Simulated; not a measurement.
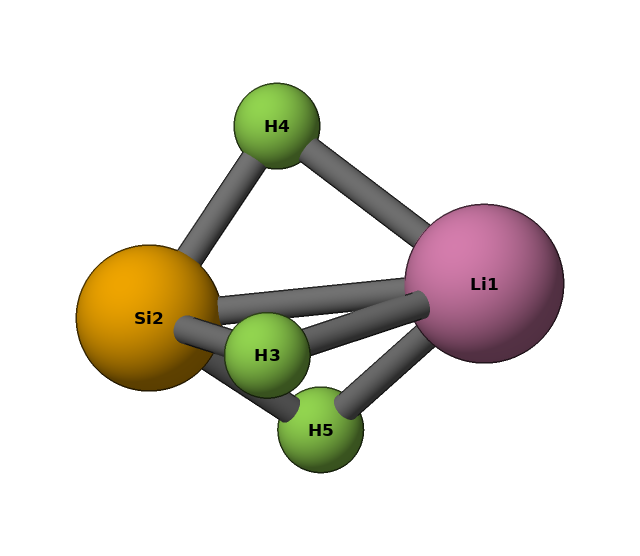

The questions are on Mulliken charges. The geometry was computed by an optimisation with PBE-D4/def2-SVP. No frequency run is at hand to confirm it as a minimum. Level of theory: RKS PBE-D4/def2-SVP.

List the Mulliken charges.

```tsv
atom	value (e)
Li1	0.42
Si2	−0.12
H3	−0.10
H4	−0.10
H5	−0.10
```

Mulliken values depend strongly on the basis set and can even reverse the polarity of a bond.

Time and hardware: the run behind this (5 atoms in its input) took 7.5 s (wall time) on 2 threads of Intel Xeon 6975P-C. The host was shared, and the program was a development build.
